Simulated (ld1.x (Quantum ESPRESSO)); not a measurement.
# An ultrasoft potential for Pm, from input to tests

Aim: build the potential from the settings below, then test how well it stands in for the atom: other configurations, scattering, ghost states and the plane-wave cutoff that it needs.

Method: ld1.x (Quantum ESPRESSO) 7.5, PBE, scalar-relativistic.

## (1) Settings

The settings as typed:

```json
{
  "element": "promethium (Pm, Z = 61)",
  "type": "ultrasoft",
  "frozen core": "[Kr] 4d10",
  "valence charge": "15",
  "reference configuration": "4f5 5s2 5p6 5d0 6s2 6p0",
  "partial waves": "5s (bound): rcut 1.94, rcutus 2.16 bohr; 6s (bound): rcut 1.94, rcutus 2.16 bohr; 5p (bound): rcut 2.02, rcutus 2.46 bohr; 6p (bound, empty): rcut 2.02, rcutus 2.46 bohr; 5d (bound, empty): rcut 2.90, rcutus 3.74 bohr; 5d channel at 3.15 Ry: rcut 2.90, rcutus 3.74 bohr; 4f (bound): rcut 1.18, rcutus 1.42 bohr; 4f channel at 0.6 Ry: rcut 1.18, rcutus 1.42 bohr",
  "local potential": "all-electron potential smoothed inside 2.78 bohr (lloc = -2)",
  "core correction": "not asked for",
  "augmentation charge": "PSQ, radius 1.24 bohr"
}
```

## (2) The generation run

The input, Pm.in:

```
 &input
   title='Pm', zed=61., rel=1, dft='PBE', iswitch=3,
   config='[Xe] 4f5 5d0 6s2 6p0',
   nld=4, rlderiv=4.05, eminld=-5.0, emaxld=5.0, deld=0.02
 /
 &inputp
   pseudotype=3, tm=.true., lloc=-2, rcloc=2.78,
   nlcc=.false.,
   which_augfun='PSQ', rmatch_augfun=1.24,
   file_pseudopw='Pm.UPF', file_wfcaegen='ae.wfc', file_wfcncgen='nc.wfc', file_beta='beta', file_chi='chi', file_wfcusgen='us.wfc'
 /
8
5S  1  0   2.00   0.00  1.94  2.16  0.0
6S  2  0   2.00   0.00  1.94  2.16  0.0
5P  2  1   6.00   0.00  2.02  2.46  0.0
6P  3  1   0.00   0.00  2.02  2.46  0.0
5D  3  2   0.00   0.00  2.90  3.74  0.0
5D  3  2   0.00   3.15  2.90  3.74  0.0
4F  4  3   5.00   0.00  1.18  1.42  0.0
4F  4  3   0.00   0.60  1.18  1.42  0.0
 &test
   configts(1)='4f5 5s2 5p6 5d0 6s2 6p0'
 /
```

On the command line:

```console
$ ld1.x < Pm.in > Pm.out
```

What the program wrote to Pm.out (without the banner and most projector matrices):

```text
     Program LD1 v.7.5
     --------------------------- All-electron run ----------------------------

     Pm
     scalar relativistic calculation

     atomic number is 61.00
     dft =PBE   lsd =0 sic =0 latt =0  beta=0.20 tr2=1.0E-14
     Exchange-correlation= PBE
                           (   1   4   3   4   0   0   0)
     mesh =1259 r(mesh) = 100.89962 a.u. xmin = -7.00 dx = 0.01250
     1 Ry =  13.60569312 eV, c = 137.03599908

     n l     nl                  e(Ry)          e(Ha)          e(eV)
     1 0     1S 1( 2.00)     -3309.2406     -1654.6203    -45024.5119
     2 0     2S 1( 2.00)      -538.0379      -269.0189     -7320.3782
     2 1     2P 1( 6.00)      -480.4554      -240.2277     -6536.9290
     3 0     3S 1( 2.00)      -117.3281       -58.6640     -1596.3299
     3 1     3P 1( 6.00)       -99.2502       -49.6251     -1350.3677
     4 0     4S 1( 2.00)       -23.3280       -11.6640      -317.3940
     4 1     4P 1( 6.00)       -17.3969        -8.6985      -236.6970
     3 2     3D 1(10.00)       -74.4846       -37.2423     -1013.4152
     5 0     5S 1( 2.00)        -3.0775        -1.5388       -41.8717
     5 1     5P 1( 6.00)        -1.6663        -0.8331       -22.6710
     4 2     4D 1(10.00)        -9.0225        -4.5113      -122.7576
     4 3     4F 1( 5.00)        -0.1582        -0.0791        -2.1523
     5 2     5D 1( 0.00)        -0.1325        -0.0662        -1.8027
     6 0     6S 1( 2.00)        -0.2603        -0.1302        -3.5419
     6 1     6P 1( 0.00)        -0.0897        -0.0448        -1.2198

     final scf error:  5.3E-15 reached in  32 iterations

     Etot =  -20041.139296 Ry,  -10020.569648 Ha, -272673.591103 eV

     Ekin =   21377.325812 Ry,   10688.662906 Ha,  290853.334783 eV
     Encl =  -48731.525912 Ry,  -24365.762956 Ha, -663026.186974 eV
     Eh   =    7770.315099 Ry,    3885.157549 Ha,  105720.522701 eV
     Exc  =    -457.254295 Ry,    -228.627147 Ha,   -6221.261614 eV

     normalization and overlap integrals

     s(1S/1S) =  1.000000  <r> =   0.0232  <r2> =    0.0007  r(max) =   0.0148
     s(2S/2S) =  1.000000  <r> =   0.0990  <r2> =    0.0116  r(max) =   0.0843
     s(2P/2P) =  1.000000  <r> =   0.0871  <r2> =    0.0093  r(max) =   0.0673
     s(3S/3S) =  1.000000  <r> =   0.2605  <r2> =    0.0775  r(max) =   0.2379
     s(3P/3P) =  1.000000  <r> =   0.2588  <r2> =    0.0776  r(max) =   0.2350
     s(4S/4S) =  1.000000  <r> =   0.5929  <r2> =    0.3966  r(max) =   0.5497
     s(4P/4P) =  1.000000  <r> =   0.6278  <r2> =    0.4481  r(max) =   0.5779
     s(3D/3D) =  1.000000  <r> =   0.2362  <r2> =    0.0657  r(max) =   0.1924
     s(5S/5S) =  1.000000  <r> =   1.4405  <r2> =    2.3351  r(max) =   1.2861
     s(5P/5P) =  1.000000  <r> =   1.6938  <r2> =    3.2647  r(max) =   1.4574
     s(4D/4D) =  1.000000  <r> =   0.6882  <r2> =    0.5498  r(max) =   0.6000
     s(4F/4F) =  1.000000  <r> =   1.0687  <r2> =    1.6306  r(max) =   0.6387
     s(5D/5D) =  1.000000  <r> =   3.3295  <r2> =   13.9176  r(max) =   2.2015
     s(6S/6S) =  1.000000  <r> =   4.3769  <r2> =   21.7639  r(max) =   3.7215
     s(6P/6P) =  1.000000  <r> =   6.1009  <r2> =   42.8032  r(max) =   5.0235

     ------------------------ End of All-electron run ------------------------

     --------------------- Generating US pseudopotential ---------------------

      Generating local potential from pseudized AE potential:
      Matching radius rcloc =   2.7800
      Enforcing V''(0)=0 (lloc=-2)

      Local pseudo, rcloc= 2.757 Estimated cut-off energy=     4.25 Ry
      Wfc-us  5S rcutus= 2.147  Estimated cut-off energy=    11.73 Ry
      Wfc-us  6S rcutus= 2.147  Estimated cut-off energy=    23.05 Ry
      Wfc-us  5P rcutus= 2.433  Estimated cut-off energy=    14.18 Ry
      Wfc-us  6P rcutus= 2.433  Estimated cut-off energy=    25.15 Ry
      Wfc-us  5D rcutus= 3.721  Estimated cut-off energy=     8.28 Ry
      Wfc-us  5D rcutus= 3.721  Estimated cut-off energy=    11.42 Ry
      Wfc-us  4F rcutus= 1.404  Estimated cut-off energy=    80.04 Ry
      Wfc-us  4F rcutus= 1.404  Estimated cut-off energy=    89.61 Ry

     Q pseudized with Bessel functions
     Expected ecutrho=     389.2945 due to l1=  3   l2=  3

     ------------------- End of pseudopotential generation -------------------

     [... the all-electron block is printed once more ...]


     Computing logarithmic derivative in   4.03657
     Computing logarithmic derivative in   4.03657
     Computing the partial wave expansion
     R is outside the sphere for l=    0 j= 0.00
     R is outside the sphere for l=    0 j= 0.00
     R is outside the sphere for l=    1 j= 0.00
     R is outside the sphere for l=    1 j= 0.00
     R is outside the sphere for l=    2 j= 0.00
     R is outside the sphere for l=    2 j= 0.00
     R is outside the sphere for l=    3 j= 0.00
     R is outside the sphere for l=    3 j= 0.00

     ---------------------- Testing the pseudopotential ----------------------

     Pm
     scalar relativistic calculation

     atomic number is 61.00   valence charge is 15.00
     dft =PBE   lsd =0 sic =0 latt =0  beta=0.20 tr2=1.0E-14
     mesh =1259 r(mesh) = 100.89962 xmin = -7.00 dx = 0.01250

     n l     nl             e AE (Ry)        e PS (Ry)    De AE-PS (Ry)
     4 3     4F   1( 5.00)       -0.15819       -0.15816       -0.00003
     1 0     5S   1( 2.00)       -3.07751       -3.07749       -0.00002
     2 1     5P   1( 6.00)       -1.66629       -1.66626       -0.00002
     3 2     5D   1( 0.00)       -0.13249       -0.13248       -0.00001
     2 0     6S   1( 2.00)       -0.26032       -0.26032       -0.00000
     3 1     6P   1( 0.00)       -0.08965       -0.08965       -0.00000

     eps = 7.6E-15  iter =  9

     Etot =  -20041.139296 Ry,  -10020.569648 Ha, -272673.591103 eV
     Etotps =  -136.980171 Ry,     -68.490086 Ha,   -1863.710176 eV

     Ekin =      50.625139 Ry,      25.312570 Ha,     688.790111 eV
     Encl =    -260.172261 Ry,    -130.086130 Ha,   -3539.823939 eV
     Ehrt =     124.391436 Ry,      62.195718 Ha,    1692.431701 eV
     Ecxc =     -16.237228 Ry,      -8.118614 Ha,    -220.918744 eV
     Epseu=     -35.587258 Ry,     -17.793629 Ha,    -484.189305 eV

     ---------------------- End of pseudopotential test ----------------------
```

Wall time 4 s (1 thread of Neoverse-N1, shared host). (Generation and the later configuration tests together.)

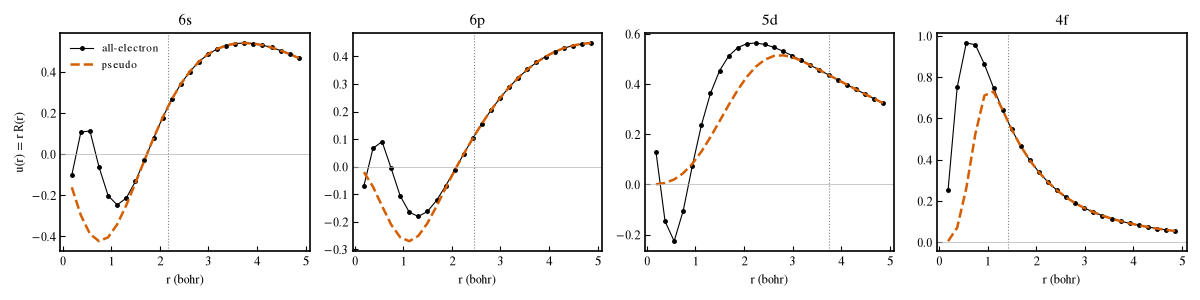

Bound waves of the atom and their pseudo partners (6s, 6p, 5d, 4f), with the matching radii dotted. The curves join 26 sampled radii, too few to resolve the innermost nodes.

## (3) Configuration tests

The input, Pm.test.in:

```
 &input
   title='Pm', zed=61., rel=1, dft='PBE', iswitch=2,
   config='[Xe] 4f5 5d0 6s2 6p0'
 /
 &test
   file_pseudo='Pm.UPF', nconf=8,
   configts(1)='4f5 5s2 5p6 5d0 6s2 6p0',
   configts(2)='4f5 5s2 5p6 5d0 6s1 6p0',
   configts(3)='4f5 5s2 5p6 5d0 6s0 6p0',
   configts(4)='4f4 5s2 5p6 5d0 6s0 6p0',
   configts(5)='4f5 5s2 5p6 5d0 6s0 6p1',
   configts(6)='4f4 5s2 5p6 5d0 6s2 6p0',
   configts(7)='4f4 5s2 5p6 5d1 6s2 6p0',
   configts(8)='4f5 5s2 5p6 5d0 6s0 6p2'
 /
```

On the command line:

```console
$ ld1.x < Pm.test.in > Pm.test.out
```

Pm.test.out, the pseudopotential blocks, each with the warnings that came before it:

```text
     ---------------------- Testing the pseudopotential ----------------------

     Pm
     scalar relativistic calculation

     atomic number is 61.00   valence charge is 15.00
     dft =PBE   lsd =0 sic =0 latt =0  beta=0.20 tr2=1.0E-14
     mesh =1259 r(mesh) = 100.89962 xmin = -7.00 dx = 0.01250

     n l     nl             e AE (Ry)        e PS (Ry)    De AE-PS (Ry)
     4 3     4F   1( 5.00)       -0.15819       -0.15816       -0.00003
     1 0     5S   1( 2.00)       -3.07751       -3.07749       -0.00002
     2 1     5P   1( 6.00)       -1.66629       -1.66626       -0.00002
     3 2     5D   1( 0.00)       -0.13249       -0.13248       -0.00001
     2 0     6S   1( 2.00)       -0.26032       -0.26032       -0.00000
     3 1     6P   1( 0.00)       -0.08965       -0.08965       -0.00000

     eps = 7.4E-15  iter =  9

     Etot =  -20041.139296 Ry,  -10020.569648 Ha, -272673.591103 eV
     Etotps =  -136.980171 Ry,     -68.490086 Ha,   -1863.710176 eV

     Ekin =      50.625139 Ry,      25.312570 Ha,     688.790110 eV
     Encl =    -260.172261 Ry,    -130.086130 Ha,   -3539.823939 eV
     Ehrt =     124.391436 Ry,      62.195718 Ha,    1692.431701 eV
     Ecxc =     -16.237228 Ry,      -8.118614 Ha,    -220.918744 eV
     Epseu=     -35.587258 Ry,     -17.793629 Ha,    -484.189305 eV

     ---------------------- End of pseudopotential test ----------------------

     ---------------------- Testing the pseudopotential ----------------------

     Pm
     [...]
     n l     nl             e AE (Ry)        e PS (Ry)    De AE-PS (Ry)
     4 3     4F   1( 5.00)       -0.59916       -0.59927        0.00011
     1 0     5S   1( 2.00)       -3.52342       -3.52323       -0.00019
     2 1     5P   1( 6.00)       -2.11112       -2.11014       -0.00097
     3 2     5D   1( 0.00)       -0.53395       -0.53298       -0.00098
     2 0     6S   1( 1.00)       -0.61079       -0.61075       -0.00004
     3 1     6P   1( 0.00)       -0.38764       -0.38761       -0.00004

     eps = 1.1E-15  iter = 13

     Etot =  -20040.707645 Ry,  -10020.353822 Ha, -272667.718180 eV
     Etotps =  -136.548374 Ry,     -68.274187 Ha,   -1857.835276 eV
     dEtot_ae =       0.431652 Ry
     dEtot_ps =       0.431797 Ry,   Delta E=      -0.000145 Ry

     [...]
     ---------------------- End of pseudopotential test ----------------------

     ---------------------- Testing the pseudopotential ----------------------

     Pm
     [...]
     n l     nl             e AE (Ry)        e PS (Ry)    De AE-PS (Ry)
     4 3     4F   1( 5.00)       -1.11651       -1.11685        0.00034
     1 0     5S   1( 2.00)       -4.04600       -4.04560       -0.00040
     2 1     5P   1( 6.00)       -2.62929       -2.62714       -0.00215
     3 2     5D   1( 0.00)       -0.99993       -0.99660       -0.00333
     2 0     6S   1( 0.00)       -0.99884       -0.99876       -0.00008
     3 1     6P   1( 0.00)       -0.71435       -0.71429       -0.00006

     eps = 1.6E-15  iter = 12

     Etot =  -20039.903542 Ry,  -10019.951771 Ha, -272656.777802 eV
     Etotps =  -135.744074 Ry,     -67.872037 Ha,   -1846.892209 eV
     dEtot_ae =       1.235755 Ry
     dEtot_ps =       1.236098 Ry,   Delta E=      -0.000343 Ry

     [...]
     ---------------------- End of pseudopotential test ----------------------

     Warning: n=1, l=0 expected 0 nodes, found 1
     Warning: n=3, l=2 expected 0 nodes, found 1
     Warning: n=4, l=3 expected 0 nodes, found 1
     ---------------------- Testing the pseudopotential ----------------------

     Pm
     [...]
     n l     nl             e AE (Ry)        e PS (Ry)    De AE-PS (Ry)
     4 3     4F   1( 4.00)       -2.32653       -2.31894       -0.00759  !
     1 0     5S   1( 2.00)       -5.09144       -5.09768        0.00623  !
     2 1     5P   1( 6.00)       -3.60435       -3.62936        0.02501  !
     3 2     5D   1( 0.00)       -1.78589       -1.85396        0.06807  !
     2 0     6S   1( 0.00)       -1.59068       -1.59187        0.00119
     3 1     6P   1( 0.00)       -1.22427       -1.22766        0.00339

     eps = 7.6E-15  iter = 13

     Etot =  -20038.198647 Ry,  -10019.099323 Ha, -272633.581524 eV
     Etotps =  -134.046931 Ry,     -67.023466 Ha,   -1823.801408 eV
     dEtot_ae =       2.940650 Ry
     dEtot_ps =       2.933240 Ry,   Delta E=       0.007409 Ry

     [...]
     ---------------------- End of pseudopotential test ----------------------

     ---------------------- Testing the pseudopotential ----------------------

     Pm
     [...]
     n l     nl             e AE (Ry)        e PS (Ry)    De AE-PS (Ry)
     4 3     4F   1( 5.00)       -0.68505       -0.68501       -0.00004
     1 0     5S   1( 2.00)       -3.61233       -3.61208       -0.00024
     2 1     5P   1( 6.00)       -2.19796       -2.19650       -0.00147
     3 2     5D   1( 0.00)       -0.60081       -0.59905       -0.00176
     2 0     6S   1( 0.00)       -0.66019       -0.66014       -0.00005
     3 1     6P   1( 1.00)       -0.43491       -0.43487       -0.00004

     eps = 5.1E-15  iter =  9

     Etot =  -20040.483290 Ry,  -10020.241645 Ha, -272664.665682 eV
     Etotps =  -136.323963 Ry,     -68.161981 Ha,   -1854.782005 eV
     dEtot_ae =       0.656006 Ry
     dEtot_ps =       0.656208 Ry,   Delta E=      -0.000202 Ry

     [...]
     ---------------------- End of pseudopotential test ----------------------

     ---------------------- Testing the pseudopotential ----------------------

     Pm
     [...]
     n l     nl             e AE (Ry)        e PS (Ry)    De AE-PS (Ry)
     4 3     4F   1( 4.00)       -1.17081       -1.15894       -0.01187  !
     1 0     5S   1( 2.00)       -3.94245       -3.94736        0.00490
     2 1     5P   1( 6.00)       -2.46864       -2.49195        0.02331  !
     3 2     5D   1( 0.00)       -0.73773       -0.78067        0.04294  !
     2 0     6S   1( 2.00)       -0.72188       -0.72207        0.00019
     3 1     6P   1( 0.00)       -0.46059       -0.46142        0.00083

     eps = 6.7E-15  iter = 15

     Etot =  -20040.497911 Ry,  -10020.248956 Ha, -272664.864612 eV
     Etotps =  -136.348011 Ry,     -68.174006 Ha,   -1855.109198 eV
     dEtot_ae =       0.641385 Ry
     dEtot_ps =       0.632160 Ry,   Delta E=       0.009225 Ry

     [...]
     ---------------------- End of pseudopotential test ----------------------

     ---------------------- Testing the pseudopotential ----------------------

     Pm
     [...]
     n l     nl             e AE (Ry)        e PS (Ry)    De AE-PS (Ry)
     4 3     4F   1( 4.00)       -0.54971       -0.49379       -0.05592  !
     1 0     5S   1( 2.00)       -3.32304       -3.32257       -0.00046
     2 1     5P   1( 6.00)       -1.86282       -1.87037        0.00755  !
     3 2     5D   1( 1.00)       -0.20848       -0.21481        0.00633  !
     2 0     6S   1( 2.00)       -0.28895       -0.28722       -0.00173
     3 1     6P   1( 0.00)       -0.09840       -0.09774       -0.00066

     eps = 3.1E-15  iter = 18

     Etot =  -20040.960291 Ry,  -10020.480145 Ha, -272671.155609 eV
     Etotps =  -136.828013 Ry,     -68.414007 Ha,   -1861.639962 eV
     dEtot_ae =       0.179006 Ry
     dEtot_ps =       0.152158 Ry,   Delta E=       0.026848 Ry

     [...]
     ---------------------- End of pseudopotential test ----------------------

     ---------------------- Testing the pseudopotential ----------------------

     Pm
     [...]
     n l     nl             e AE (Ry)        e PS (Ry)    De AE-PS (Ry)
     4 3     4F   1( 5.00)       -0.33170       -0.33151       -0.00019
     1 0     5S   1( 2.00)       -3.25790       -3.25773       -0.00018
     2 1     5P   1( 6.00)       -1.84411       -1.84297       -0.00114
     3 2     5D   1( 0.00)       -0.26395       -0.26279       -0.00116
     2 0     6S   1( 0.00)       -0.35318       -0.35315       -0.00003
     3 1     6P   1( 2.00)       -0.16492       -0.16489       -0.00003

     eps = 5.9E-15  iter = 15

     Etot =  -20040.780176 Ry,  -10020.390088 Ha, -272668.705022 eV
     Etotps =  -136.620909 Ry,     -68.310454 Ha,   -1858.822159 eV
     dEtot_ae =       0.359120 Ry
     dEtot_ps =       0.359263 Ry,   Delta E=      -0.000142 Ry

     [...]
     ---------------------- End of pseudopotential test ----------------------
```

Energies count from the reference configuration 4f5 5s2 5p6 5d0 6s2 6p0; the error is all-electron less pseudo. A star marks tests that logged a warning.

| valence configuration | charge | ΔE all-electron (eV) | error AE − PS (meV) |
| --- | --- | --- | --- |
| 4f5 5s2 5p6 5d0 6s1 6p0 | +1 | 5.873 | -2.0 |
| 4f5 5s2 5p6 5d0 6s0 6p0 | +2 | 16.813 | -4.7 |
| 4f4 5s2 5p6 5d0 6s0 6p0 * | +3 | 40.010 | +101 |
| 4f5 5s2 5p6 5d0 6s0 6p1 | +1 | 8.925 | -2.7 |
| 4f4 5s2 5p6 5d0 6s2 6p0 | +1 | 8.726 | +126 |
| 4f4 5s2 5p6 5d1 6s2 6p0 | 0 | 2.436 | +365 |
| 4f5 5s2 5p6 5d0 6s0 6p2 | 0 | 4.886 | -1.9 |

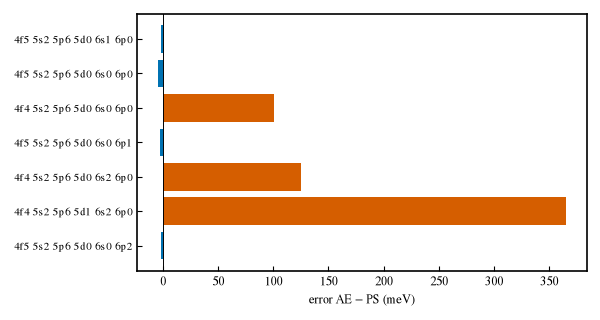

Error of the potential in each test configuration.

## (4) Does it scatter like the atom?

Taken from the files of the generation run. The phase is arctan(r·u′/u) with u = r·R, unwrapped, with energies in Ry. A pole is an energy at which the radial function vanishes at the test radius. The pseudo phase is shifted by a multiple of π to meet the all-electron one at the reference energy. Levels narrower than the energy grid can be missing from the poles. The last column is the largest difference on the grid between −1 and +1 Ry.

| channel | radius (bohr) | reference (Ry) | poles AE | poles PS | window around the reference with phases within 0.05 rad (Ry) | largest difference near zero (rad) |
| --- | --- | --- | --- | --- | --- | --- |
| s | 4.04 | -0.26 | -3.06, 0.62, 4.45 | -3.06, 0.62, 4.44 | the whole range | 0.000 |
| p | 4.04 | -0.09 | -1.65, 1.34 | -1.65, 1.34 | below 2.9 | 0.000 |
| d | 4.04 | -0.13 | 0.13, 2.73 | 0.14, 2.74 | below 0.7 | 0.140 |
| f | 4.04 | -0.16 | -0.14, 1.85, 4.86 | -0.14, 1.85 | below 2.9 | 0.001 |

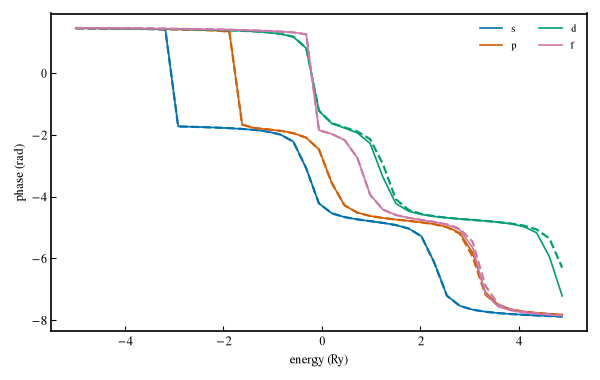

Phases by channel: all-electron solid, pseudo dashed.

## (5) Plane-wave convergence, by spherical Bessel functions

A separate test, outside the generator: the pseudo-atom's Hamiltonian at the reference potential is diagonalised in spherical Bessel functions j_l(qr) that vanish at 20 bohr, with q² up to the cutoff.

All-electron valence levels (Ry): 5s -3.0775, 6s -0.2603, 5p -1.6663, 6p -0.0896, 5d -0.1325, 4f -0.1582. The lowest levels of each channel (Ry) by cutoff; the last column sums, over occupied levels, occupation times the distance from the level at 400 Ry. A positive value at high cutoff is not a bound level.

```csv
cutoff (Ry),s #1,s #2,p #1,p #2,d #1,f #1,Σ f·Δε (mRy)
8,-3.0642,-0.2529,-1.6393,-0.0807,-0.1324,0.0901,1445.1
15,-3.0772,-0.2595,-1.6660,-0.0882,-0.1325,0.0901,1245.8
25,-3.0775,-0.2603,-1.6663,-0.0896,-0.1325,0.0900,1241.5
40,-3.0775,-0.2603,-1.6663,-0.0896,-0.1325,0.0850,1216.3
50,-3.0775,-0.2603,-1.6663,-0.0896,-0.1325,-0.1014,284.1
70,-3.0775,-0.2603,-1.6663,-0.0896,-0.1325,-0.1565,8.6
100,-3.0775,-0.2603,-1.6663,-0.0896,-0.1325,-0.1578,2.2
110,-3.0775,-0.2603,-1.6663,-0.0896,-0.1325,-0.1580,0.9
140,-3.0775,-0.2603,-1.6663,-0.0896,-0.1325,-0.1581,0.6
400,-3.0775,-0.2603,-1.6663,-0.0896,-0.1325,-0.1582,0.0
```

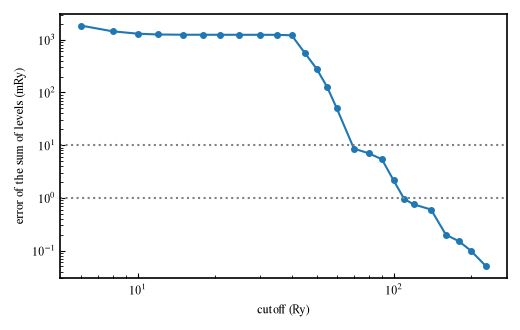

Occupation-weighted error of the valence levels against the cutoff; the dotted lines mark 10 and 1 mRy.

The sum stays within 10 mRy from 70 Ry and within 1 mRy from 110 Ry. The sum leaves out empty levels, which can need more. Ghost test: no level below the all-electron spectrum of its channel (s, p, d, f tested).

## (6) Summary of results

```
                                                quantity                                  value
               cutoffs for 10 and 1 mRy, occupied levels                       70 Ry and 110 Ry
                                            bound ghosts                             none found
                            largest test error (AE − PS)  +365 meV, for 4f4 5s2 5p6 5d1 6s2 6p0
largest phase difference near zero energy, channels read                              0.140 rad
         lowest eigenvalue of the overlap (Bessel basis)                              0.141 (p)
               density cutoff estimated by the generator                                 389 Ry
```

The worst unpolarised test, 4f4 5s2 5p6 5d1 6s2 6p0, is off by 365 meV on 2.4 eV; by total energies transferability rates as poor. The potential is of middling hardness: the looser tolerance needs 70 Ry. The slowest occupied level is 4f: taken alone it needs 100 Ry to come within 1 mRy, against 15 Ry for 6s. It is free of bound ghosts as far as tested. Near zero energy the largest phase difference among the channels read is 0.14 rad, in the d channel. All of this concerns the isolated atom, not yet a solid.
